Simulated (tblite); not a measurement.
# Molecular dynamics of C5H6F2O (part 1 of 3)

C5H6F2O, computed with GFN2-xTB Langevin dynamics, gas phase (tblite 0.8.0).

It belongs to a series of runs on one base structure; here: constitutional isomer.

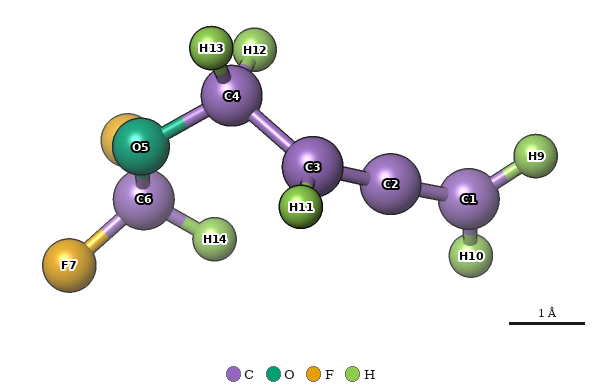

*The input geometry (ball-and-stick view, seen at a tilt; atoms are numbered from 1 in the order of the input).*

**Input file**
```
{"job": {"kind": "md", "xc": "GFN2-xTB", "basis": "xTB", "temperature": 400, "steps": 2000, "every": 50}, "charge": 0, "multiplicity": 1}
C      2.437817    -0.984163     0.255766
C      1.527303    -0.084551     0.434582
C      0.622914     0.834940     0.589503
C     -0.374098     1.206027    -0.474196
O     -1.705968     0.803458    -0.119738
C     -1.912560    -0.523824    -0.134668
F     -3.012478    -0.801739     0.577999
F     -2.163097    -0.977983    -1.397696
H      3.415973    -0.732269    -0.120689
H      2.264314    -2.022675     0.487713
H      0.517473     1.353325     1.532814
H     -0.100723     0.766475    -1.439602
H     -0.446497     2.290757    -0.572460
H     -1.071050    -1.128252     0.258945
```

The first line tells a small driver script what to run in tblite; the rest is the geometry in Å.

Run on 1 CPU thread, shared host.

Launched with:
```bash
OMP_NUM_THREADS=1 python <driver script> task.json out
```

**Output**
```
t/fs     T/K      E/eV
    0.0   309.9   -740.85336
   25.0   240.2   -740.51429
   50.0   204.2   -740.31888
   75.0   319.5   -740.42496
  100.0   401.6   -740.54244
  125.0   367.2   -740.40418
  150.0   288.8   -740.25600
  175.0   445.5   -740.41548
  200.0   271.1   -740.26845
  225.0   446.5   -740.41349
  250.0   323.0   -740.13403
  275.0   460.4   -740.42672
  300.0   296.0   -740.24603
  325.0   350.1   -740.36126
  350.0   436.9   -740.43370
  375.0   492.0   -740.43617
  400.0   350.6   -740.35828
  425.0   393.6   -740.47980
  450.0   335.0   -740.28975
  475.0   392.6   -740.32449
  500.0   412.4   -740.22687
  525.0   416.4   -740.24710
  550.0   427.8   -740.20211
  575.0   493.7   -740.20292
  600.0   376.8   -740.18918
  625.0   491.7   -740.30295
  650.0   539.1   -740.31259
  675.0   504.7   -740.21124
  700.0   439.3   -740.18958
  725.0   477.2   -740.24122
  750.0   481.3   -740.01757
  775.0   415.7   -740.01684
  800.0   586.3   -740.30475
  825.0   418.9   -740.24934
  850.0   389.8   -740.33663
  875.0   305.0   -740.34822
  900.0   343.0   -740.36373
  925.0   323.8   -740.22873
  950.0   464.5   -740.48761
  975.0   304.2   -740.26012
 1000.0   288.6   -740.26326
```

**Trajectory as extended XYZ (Å, eV, eV/Å), 41 frames, from step=0 to step=40**
```
14
Properties=species:S:1:pos:R:3:forces:R:3 step=0 time_fs=0.0 energy=-740.85336 temperature=309.9
C     2.4378   -0.9842    0.2558   -0.0010   0.0024  -0.0010
C     1.5273   -0.0846    0.4346   -0.0022   0.0024   0.0042
C     0.6229    0.8349    0.5895    0.0006   0.0024   0.0021
C    -0.3741    1.2060   -0.4742    0.0051  -0.0024  -0.0005
O    -1.7060    0.8035   -0.1197   -0.0028   0.0059   0.0004
C    -1.9126   -0.5238   -0.1347   -0.0025   0.0027   0.0018
F    -3.0125   -0.8017    0.5780   -0.0006  -0.0017   0.0003
F    -2.1631   -0.9780   -1.3977    0.0077   0.0013   0.0014
H     3.4160   -0.7323   -0.1207   -0.0006  -0.0045   0.0035
H     2.2643   -2.0227    0.4877    0.0036   0.0043  -0.0060
H     0.5175    1.3533    1.5328    0.0023  -0.0081  -0.0050
H    -0.1007    0.7665   -1.4396    0.0029  -0.0021  -0.0053
H    -0.4465    2.2908   -0.5725   -0.0067  -0.0044   0.0009
H    -1.0710   -1.1283    0.2589   -0.0059   0.0017   0.0032
14
Properties=species:S:1:pos:R:3:forces:R:3 step=1 time_fs=25.0 energy=-740.51429 temperature=240.2
C     2.2940   -1.0137    0.1392    2.0705  -0.4194   0.0021
C     1.4365   -0.1030    0.3793   -0.4648   1.0862   0.3500
C     0.6782    0.9360    0.6012    0.5358  -0.9841  -0.9139
C    -0.3659    1.3010   -0.3783   -0.9089   0.1908  -0.3841
O    -1.6662    0.7338   -0.0403   -0.2169   0.9824   0.0313
C    -1.9462   -0.5559   -0.0602   -0.1625  -0.3063  -1.0444
F    -3.1082   -0.7931    0.5423   -0.3988   0.2706   0.5351
F    -2.2098   -0.9849   -1.3629    0.5658  -0.0321   0.3442
H     3.3182   -0.7382   -0.2287   -1.1924  -0.3723   0.0319
H     2.1972   -2.0154    0.5031   -0.0868  -0.3227  -0.1380
H     0.8615    1.5011    1.4668   -0.2438   0.5774   0.9405
H    -0.0463    1.0335   -1.4067   -0.3779  -0.0994   0.3956
H    -0.6318    2.3655   -0.3483    0.2938  -0.1015  -0.0251
H    -1.2129   -1.2109    0.4046    0.5869  -0.4696  -0.1249
14
Properties=species:S:1:pos:R:3:forces:R:3 step=2 time_fs=50.0 energy=-740.31888 temperature=204.2
C     2.1267   -1.1136    0.0873   -1.2398   0.4245  -0.5404
C     1.4349   -0.0487    0.4418    0.9912  -2.1640  -1.0656
C     0.6500    0.9577    0.5949   -0.9653   1.4524   0.8704
C    -0.4697    1.2997   -0.3947   -0.5688  -0.3686   0.5898
O    -1.7526    0.7429    0.0425    0.8283   1.0834  -0.5864
C    -2.0257   -0.5499   -0.0631    0.4076   0.0244   0.3221
F    -3.1776   -0.6714    0.6093   -0.3741  -0.6711  -0.3232
F    -2.1801   -0.9580   -1.3580   -0.2894   0.0255   0.2675
H     2.8015   -1.1345   -0.7553    0.5779   0.5255   0.4625
H     1.8377   -2.1378    0.3211   -0.1009   0.4452   0.4520
H     0.6710    1.5301    1.5483    0.0316  -0.1237  -0.9370
H    -0.2096    1.0400   -1.4145    0.0353  -0.8168  -0.1797
H    -0.7838    2.3364   -0.4959    0.5619   0.4166   0.6803
H    -1.2765   -1.2182    0.3936    0.1043  -0.2534  -0.0124
14
Properties=species:S:1:pos:R:3:forces:R:3 step=3 time_fs=75.0 energy=-740.42496 temperature=319.5
C     2.0523   -1.0612    0.0254    0.8103  -1.5525   1.3980
C     1.4725    0.0238    0.3717   -1.4171   0.6071   0.4670
C     0.5656    0.9354    0.5970    0.9822  -0.0823  -0.2352
C    -0.4684    1.1658   -0.4292   -1.0002  -0.0444  -1.1346
O    -1.7923    0.8421    0.0470   -0.0769   0.1476  -0.1313
C    -2.0508   -0.4687    0.0216    0.2489  -0.6370   0.9314
F    -3.2333   -0.7337    0.6131    0.2957   0.2645   0.2977
F    -2.2079   -0.9583   -1.2098    0.0549  -0.1411  -1.1245
H     3.0550   -0.9903   -0.3058    0.5928  -0.2431  -0.8259
H     1.8202   -2.0251    0.5443   -0.0319   0.8411  -0.7676
H     0.6691    1.5886    1.4393   -0.2621   0.2013   0.1923
H    -0.2680    0.6188   -1.3675    0.0778  -0.4924   0.3889
H    -0.6011    2.1607   -0.8204    0.1885   0.9340   0.5184
H    -1.2346   -1.0918    0.4909   -0.4628   0.1972   0.0253
14
Properties=species:S:1:pos:R:3:forces:R:3 step=4 time_fs=100.0 energy=-740.54244 temperature=401.6
C     2.1185   -1.0450    0.0546    0.8529   0.2805  -1.0187
C     1.4158   -0.0093    0.3544    0.6611  -0.7539  -0.3048
C     0.5591    0.9306    0.4736    0.0442   0.5196   0.8317
C    -0.5124    1.1225   -0.5058   -0.4686   0.3234  -1.5176
O    -1.7741    0.8416    0.0805   -0.5646  -0.4771   0.3532
C    -2.0110   -0.4861    0.1909   -0.5239   0.1851  -1.2141
F    -3.2510   -0.6870    0.6873    0.9211   0.0699  -0.0498
F    -2.0652   -1.0021   -1.1222    0.0414  -0.1337   1.0664
H     3.0311   -0.9663   -0.5718   -0.7084  -0.2639   0.7592
H     1.7053   -1.9875    0.3152    0.3245  -0.7183   0.2014
H     0.5081    1.5553    1.3411    0.0136   0.3015   0.2947
H    -0.3982    0.5558   -1.4706    0.1084   0.1584   0.8456
H    -0.5585    2.1693   -0.7801   -0.2120   0.4314  -0.0636
H    -1.2307   -1.0626    0.7441   -0.4898   0.0770  -0.1837
14
Properties=species:S:1:pos:R:3:forces:R:3 step=5 time_fs=125.0 energy=-740.40418 temperature=367.2
C     2.2147   -1.1212    0.0937   -0.2373   0.7916  -0.3746
C     1.3718   -0.1604    0.3509   -0.6675   1.0948   0.0216
C     0.6223    0.9284    0.4607   -0.1289  -0.5978  -0.2578
C    -0.5847    1.2039   -0.5199    0.6696   0.3190   0.9069
O    -1.8137    0.8179    0.1210    0.2720  -1.4315  -0.2085
C    -1.9835   -0.5752    0.2077    0.4814   1.6578  -0.9105
F    -3.1931   -0.7299    0.7169   -0.1299  -0.5172  -0.1422
F    -1.9161   -1.1534   -1.0663   -0.4293   0.4200   1.0773
H     2.9586   -0.8778   -0.6800   -0.0652  -0.4749   0.6930
H     2.1834   -2.0968    0.5611    0.0002   0.2113  -0.3189
H     0.7192    1.5872    1.3689   -0.1031  -0.5877  -1.3084
H    -0.5238    0.6268   -1.4573    0.4277   0.2351   0.2725
H    -0.6682    2.3121   -0.7734    0.0384  -1.3402   0.5403
H    -1.2236   -1.1201    0.8027   -0.1281   0.2197   0.0093
14
Properties=species:S:1:pos:R:3:forces:R:3 step=6 time_fs=150.0 energy=-740.25600 temperature=288.8
C     2.2338   -1.1500    0.1335   -1.0270   0.3072   1.4767
C     1.3230   -0.2239    0.2711    0.6495   0.0821   0.3660
C     0.6045    0.8480    0.4424   -0.2658  -0.4931  -2.2444
C    -0.5625    1.1950   -0.5255    0.8913   0.4146   1.1227
O    -1.7604    0.7522    0.0542   -1.5057  -0.5936   0.9026
C    -1.9459   -0.6136    0.2307    2.1755   1.5546   0.0741
F    -3.0992   -0.8070    0.7589   -2.0309  -0.0979   1.0744
F    -1.9446   -1.2535   -0.9187    0.0262  -0.7128  -1.7368
H     3.1600   -0.8123   -0.2455    0.6379  -0.3052  -0.7680
H     2.1881   -2.0722    0.7155    0.0338   0.2014  -0.5845
H     0.9008    1.6101    1.1254   -0.2381   0.0536   0.5608
H    -0.5713    0.7604   -1.5253    0.8756   0.1172  -0.1319
H    -0.5932    2.3108   -0.5298   -0.3961  -0.7792  -0.3221
H    -1.1711   -1.1188    0.8443    0.1738   0.2511   0.2103
14
Properties=species:S:1:pos:R:3:forces:R:3 step=7 time_fs=175.0 energy=-740.41548 temperature=445.5
C     2.2881   -1.1862    0.2208   -1.5045  -1.1746   0.1576
C     1.4882   -0.1795    0.2842   -0.2708   0.6666  -0.4351
C     0.6534    0.8177    0.3770   -0.3744  -1.0909   0.1457
C    -0.5265    1.1404   -0.4862    0.0107  -1.6271  -0.8238
O    -1.7653    0.6653    0.0782   -0.5898   1.4767   0.4917
C    -1.8990   -0.6258    0.2648    0.1545  -0.9984  -0.7995
F    -3.0301   -0.9116    0.9073   -0.1688   0.1733  -0.1302
F    -1.9473   -1.3213   -0.9560   -0.2135   0.2935   0.4877
H     3.2514   -1.2227   -0.2064    0.6289   0.0112  -0.0440
H     1.7614   -2.1374    0.4932    1.0013   0.6140  -0.1649
H     0.4864    1.2268    1.3415    0.3104   0.6984   0.7936
H    -0.5603    0.6914   -1.4903    0.8027   0.1720  -0.0336
H    -0.5989    2.1890   -0.5467   -0.4629   1.2669  -0.1223
H    -1.0795   -1.0883    0.7972    0.6763  -0.4816   0.4772
14
Properties=species:S:1:pos:R:3:forces:R:3 step=8 time_fs=200.0 energy=-740.26845 temperature=271.1
C     2.2019   -1.2734    0.2270    0.7417   0.4007  -0.5118
C     1.5449   -0.1520    0.2652    0.1025  -1.3739  -0.1228
C     0.6328    0.7480    0.4121    0.7401   2.1055   2.0136
C    -0.4795    1.0490   -0.4705   -2.2211  -0.0771  -0.4090
O    -1.7783    0.5306    0.0814    1.7488   2.2702  -0.0539
C    -1.7418   -0.7582    0.2297   -1.6751  -0.9084  -0.3756
F    -2.9038   -1.0022    0.9049    0.7349  -0.8872  -0.0681
F    -1.8892   -1.3708   -1.0201    0.0675  -0.1883   0.6120
H     3.1654   -1.3655   -0.3327   -1.0452  -0.0758   0.7652
H     1.8006   -2.1112    0.7956    0.4190   0.0930  -0.3304
H     0.7419    1.4643    1.2617    0.0249  -0.5096  -0.5174
H    -0.3820    0.4009   -1.3098    0.3154   0.0948  -1.4726
H    -0.7139    2.1163   -0.7209    0.4510  -0.9731   0.3259
H    -0.8490   -1.2272    0.6885   -0.4044   0.0293   0.1448
14
Properties=species:S:1:pos:R:3:forces:R:3 step=9 time_fs=225.0 energy=-740.41349 temperature=446.5
C     2.2230   -1.3040    0.1386    0.0674   2.6234  -0.7263
C     1.4637   -0.2592    0.3607   -0.1952  -0.0114  -0.3379
C     0.6912    0.8099    0.3627    1.6127  -0.0036  -0.0886
C    -0.4154    0.9918   -0.6030   -2.4972   0.2712   1.7860
O    -1.6592    0.4395    0.0534    0.1841   0.6575  -0.2132
C    -1.7358   -0.8923    0.1364   -0.5462   0.5549   0.6056
F    -2.8621   -1.1972    0.8688    1.0110   0.0441  -0.6875
F    -1.8592   -1.4359   -1.0812   -0.4489  -0.5429  -0.5935
H     3.0717   -1.1233   -0.5366   -0.3845  -0.3137   0.2849
H     2.1911   -2.2068    0.6394   -0.1906  -1.3635   0.7357
H     0.9341    1.6706    0.9889   -0.2063  -0.4679   0.0794
H    -0.3116    0.4009   -1.4747    0.3091  -0.1082  -1.1569
H    -0.8236    2.0354   -0.7227    1.0619  -0.9057  -0.2219
H    -0.8463   -1.3465    0.5737    0.2228  -0.4340   0.5344
14
Properties=species:S:1:pos:R:3:forces:R:3 step=10 time_fs=250.0 energy=-740.13403 temperature=323.0
C     2.1910   -1.3797    0.1042   -0.6128  -1.2480   0.6412
C     1.4147   -0.3807    0.3668    0.4793   1.5978  -0.0111
C     0.8570    0.8169    0.3423   -1.4230  -2.3166  -0.7172
C    -0.4275    0.8729   -0.5311    1.5742   1.8421  -0.0648
O    -1.5848    0.4352    0.0188   -2.9384  -2.8781   1.2009
C    -1.7543   -0.9458    0.0853    2.0818   0.6645  -0.0853
F    -2.8172   -1.2793    0.7366   -1.5926  -0.0011   0.7182
F    -1.8228   -1.5879   -1.1187   -0.0023   0.5885  -0.0219
H     2.9937   -1.3127   -0.5948    0.2842   0.0883  -0.2260
H     2.0245   -2.3911    0.5364    0.1538   0.9273  -0.2916
H     0.8927    1.5910    1.0637    0.4601   0.2320   0.4710
H    -0.2947    0.3849   -1.4886    0.3853   0.2534  -0.4861
H    -0.7705    1.9105   -0.5352    0.9035   0.5568  -1.0497
H    -0.8837   -1.3697    0.6216    0.2468  -0.3069  -0.0777
14
Properties=species:S:1:pos:R:3:forces:R:3 step=11 time_fs=275.0 energy=-740.42672 temperature=460.4
C     2.1772   -1.4748    0.0645    0.6483  -1.0061   0.6405
C     1.5429   -0.3640    0.2185   -0.2158   0.1936   0.2160
C     0.7404    0.6436    0.3863   -0.0142   0.5090  -1.1379
C    -0.4231    0.8782   -0.5824    0.4813  -2.0766  -0.0477
O    -1.5896    0.2990   -0.0045   -0.2316  -0.9110   0.7468
C    -1.7125   -1.0725    0.1354    0.2594   1.1940  -0.9262
F    -2.8828   -1.2272    0.7076   -1.0939  -0.3723   0.4740
F    -1.8335   -1.5722   -1.1419    0.3401  -0.4759   0.5330
H     3.0721   -1.6155   -0.5452   -0.4538   0.2605   0.1651
H     1.9602   -2.3374    0.7301   -0.0247   0.5661  -0.6893
H     0.8955    1.4422    1.0886    0.1616  -0.0947   0.2181
H    -0.2264    0.3438   -1.5755   -0.1452   0.9250   0.9561
H    -0.7165    1.9051   -0.6633    0.1932   0.4964  -0.3154
H    -1.0065   -1.7051    0.7525    0.0953   0.7920  -0.8331
14
Properties=species:S:1:pos:R:3:forces:R:3 step=12 time_fs=300.0 energy=-740.24603 temperature=296.0
C     2.2349   -1.5219    0.0523    1.7822   1.9859  -1.6285
C     1.5817   -0.4191    0.1306   -0.3780  -0.4463   0.1300
C     0.8388    0.6324    0.2098   -0.6855   1.0690   1.4887
C    -0.4039    0.8368   -0.5766   -1.3954  -1.3933  -0.7988
O    -1.6854    0.3545    0.1367    2.5373  -1.2600  -1.4903
C    -1.7596   -1.0330    0.0891   -1.3506   1.0187   1.4581
F    -2.9520   -1.2572    0.7628    0.8821  -0.3395  -0.6777
F    -1.8734   -1.6155   -1.1299   -0.1108   0.6721   0.1988
H     3.1816   -1.5186   -0.4907   -0.1945  -0.0804  -0.0219
H     1.9737   -2.4250    0.4224   -0.8344  -2.1994   1.3130
H     0.9930    1.3220    1.0613   -0.0507  -0.2895  -0.5603
H    -0.3431    0.1499   -1.4709   -0.0840   0.9045   0.4343
H    -0.6145    1.8662   -0.8798   -0.0039  -0.2592   0.2696
H    -0.9775   -1.6324    0.6208   -0.1138   0.6172  -0.1149
```

Cost: the tblite run behind this (14 atoms in its input) took 31 s of wall time on one thread of Intel Xeon at 2.5 GHz, with a peak memory of 0.18 GiB. The machine was shared with other jobs.
